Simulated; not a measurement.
# Short-range order in amorphous 84HfO₂–16Y₂O₃ (mol %)

Amorphous 84HfO₂–16Y₂O₃ (mol %) at 8.03 g/cm³. 83 atoms were held at 5000 K as a melt, then quenched to 300 K at 50 K/ps, with the pair potential of Pedone and co-workers (2006); then Hf took the place of Zr and Y took the place of Er. After that cell and atoms were relaxed with PBE, which took the density from 7.43 to 8.03 g/cm³. g(r) compares the number of pairs at each distance with that of a uniform spread of atoms; distances are smeared by 0.09 Å.

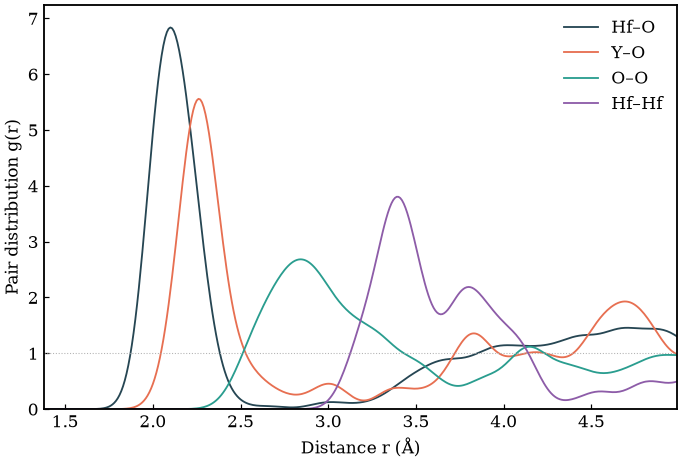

The Hf–O bonds average 2.14 Å, with a spread of 0.11 Å. Any cutoff between 2.68 and 2.96 Å counts the same neighbours: 6.33 for each Hf atom on average. The Y–O bonds average 2.39 Å, with a spread of 0.25 Å. Any cutoff between 3.09 and 3.34 Å counts the same neighbours: 6.62 for each Y atom on average. Beyond 5.0 Å, half the width of the box, the cell's own copies would show.

Unless a measurement is named, the values are calculated.

The run (cell relaxation, PBE, Y8Hf21O54, 83 atoms, k-mesh 1×1×1, cutoff 420 eV) took 4.8 min on 4 threads of Intel Xeon 6975P-C (Granite Rapids), shared host.
